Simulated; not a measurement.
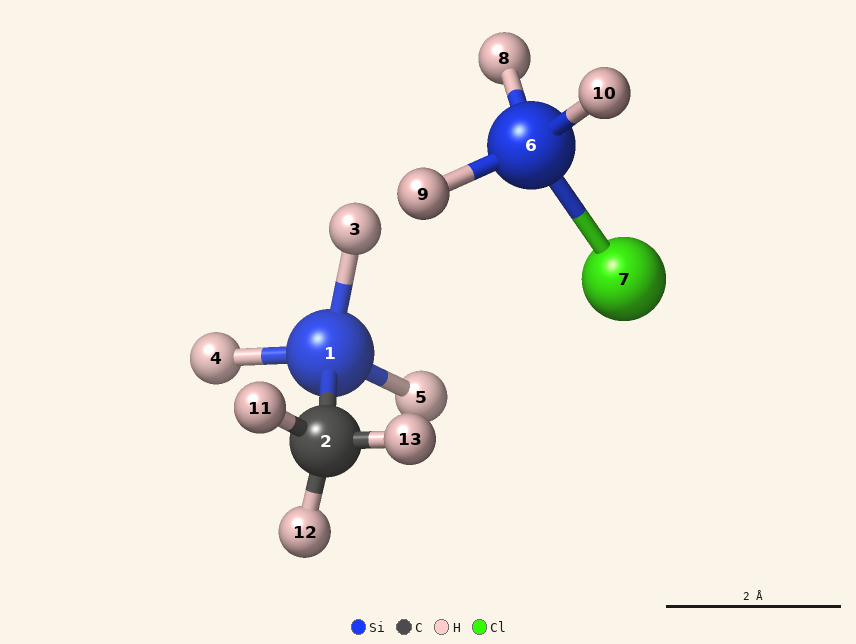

Numbered structure. The computed structure is the end point of a PBE0-D4/def2-TZVP optimisation.

List the bonds and their lengths.

| bond | length (Å) |
| --- | --- |
| Si1–C2 | 1.870 |
| Si1–H3 | 1.490 |
| Si1–H4 | 1.489 |
| Si1–H5 | 1.487 |
| C2–H11 | 1.092 |
| C2–H12 | 1.092 |
| C2–H13 | 1.092 |
| Si6–Cl7 | 2.057 |
| Si6–H8 | 1.479 |
| Si6–H9 | 1.481 |
| Si6–H10 | 1.481 |

The PBE0-D4/def2-TZVP run behind this (13 atoms in its input) took 34 s of wall time on 8 threads of Arm Neoverse V2. The host was shared with other jobs. The program was a development build.
